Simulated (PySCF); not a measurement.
**NH$_{3}$: excited-state calculation**

- system: NH$_{3}$
- method: TDDFT PBE0/def2-TZVPD, vertical, gas phase, core orbitals frozen in the response (PySCF 2.14.0)

The geometry comes from this level: PBE0-D3(BJ)/def2-SVP.

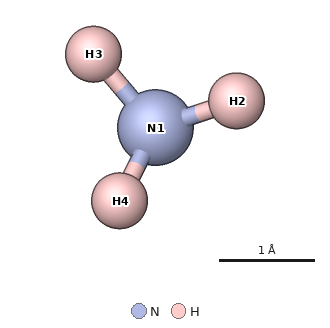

The input geometry (ball-and-stick view, seen at a tilt; atoms are numbered from 1 in the order of the input). Bond lengths as drawn: H–N 1.02 Å.

## Input
```
{"job": {"kind": "uv", "xc": "PBE0", "basis": "def2-TZVPD"}, "charge": 0, "multiplicity": 1}
N     -0.070959     0.016208     0.279620
H     -0.784367    -0.395861    -0.321617
H      0.198734     0.885366    -0.180752
H      0.739872    -0.596143     0.192299
```

The first line tells a small driver script what to run in PySCF; the rest is the geometry in Å.

Run on 1 CPU thread, shared host.

Run as:
```bash
OMP_NUM_THREADS=1 python <driver script> task.json out
```

## The program's output
```
coarse grid: 2928 points
cycle   1  E = -56.4898871350  dE = -1.015e-01  |g| = 3.669e-01  |ddm| = 1.098e+00
cycle   2  E = -56.4634333101  dE =  2.645e-02  |g| = 5.153e-01  |ddm| = 4.454e-01
cycle   3  E = -56.5201532332  dE = -5.672e-02  |g| = 1.632e-02  |ddm| = 2.504e-01
cycle   4  E = -56.5202054487  dE = -5.222e-05  |g| = 3.334e-03  |ddm| = 8.813e-03
cycle   5  E = -56.5202075966  dE = -2.148e-06  |g| = 3.108e-04  |ddm| = 2.285e-03
final grid: 27112 points
cycle   6  E = -56.5148676055  dE = -1.249e-05  |g| = 5.510e-03  |ddm| = 1.739e-02
cycle   7  E = -56.5148622731  dE =  5.332e-06  |g| = 7.556e-03  |ddm| = 5.977e-03
cycle   8  E = -56.5148736706  dE = -1.140e-05  |g| = 1.539e-04  |ddm| = 3.448e-03
cycle   9  E = -56.5148736760  dE = -5.345e-09  |g| = 3.345e-05  |ddm| = 1.080e-04
cycle  10  E = -56.5148736763  dE = -3.145e-10  |g| = 3.524e-06  |ddm| = 2.884e-05
```

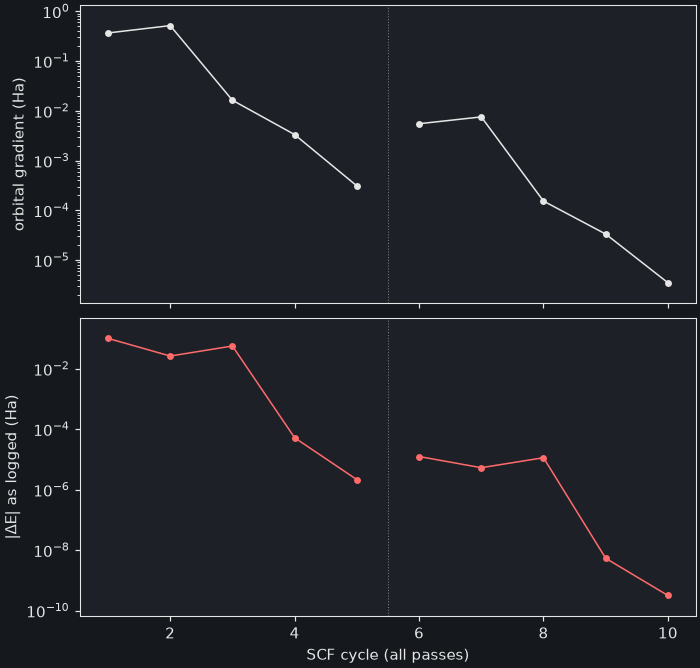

Convergence of the self-consistent field: orbital gradient and size of the energy change against the SCF cycle. The dotted line marks the change from a coarse to the final integration grid. The first 5 cycles use a coarse grid, the final grid takes over at cycle 6, and the field converges after 10 cycles in all.

```
converged SCF energy = -56.5148736763

Static polarisability (au): isotropic 14.009, principal 13.621 13.622 14.785

Singlet excitations
state   eV       nm        f      main configurations
  1   6.6125    187.5   0.08485   H->L 0.99
  2   8.7638    141.5   0.01757   H->L+1 0.98
  3   8.7641    141.5   0.01756   H->L+2 0.98
  4  10.2923    120.5   0.00257   H->L+4 0.96
  5  10.2926    120.5   0.00257   H->L+5 0.96
  6  10.4652    118.5   0.00122   H->L+3 0.95
  7  11.4194    108.6   0.11961   H->L+6 0.99
  8  11.5615    107.2   0.01035   H->L+7 0.52, H->L+8 0.23, H-2->L 0.17
  9  11.5616    107.2   0.01013   H->L+8 0.52, H->L+7 0.23, H-1->L 0.17
 10  11.6859    106.1   0.23688   H-1->L 0.75, H->L+8 0.24

Triplet excitations (Tamm-Dancoff, eV): 6.1945 8.3494 8.3498 9.3911
```

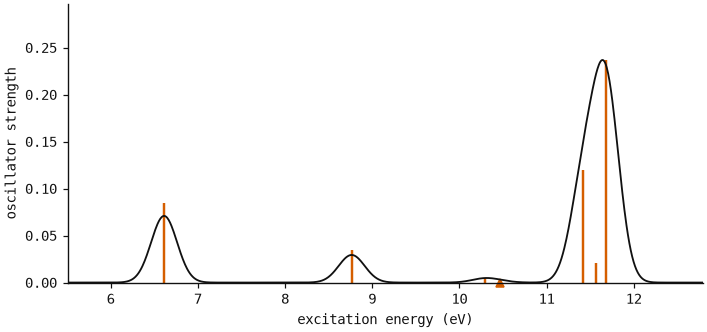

Computed excitations as sticks (degenerate states added up, dark ones marked on the axis), with a Gaussian envelope of 0.35 eV full width at half maximum, scaled to the tallest. Of the 10 states the lowest lies at 6.61 eV (f = 0.085); the strongest line is at 11.69 eV, or 106 nm (f = 0.237).

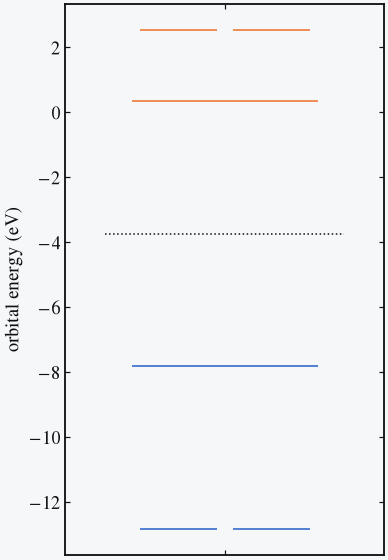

Orbital energies near the frontier; the dotted line parts filled from empty levels, and levels within 0.02 eV of each other stand side by side. Highest filled −7.81 eV, lowest empty 0.35 eV, 8.16 eV apart.

## Summary

```tsv
quantity	value
outcome	converged
total energy	−56.514874 hartree
HOMO	−7.81 eV
LUMO	0.35 eV
dipole moment	1.59 D
mean polarisability	14.01 a.u.
lowest singlet excitation	6.61 eV
wall time	0.89 s
peak memory	0.33 GiB
```

Hardware used: one thread of Arm Neoverse V1. The machine was shared with other jobs.
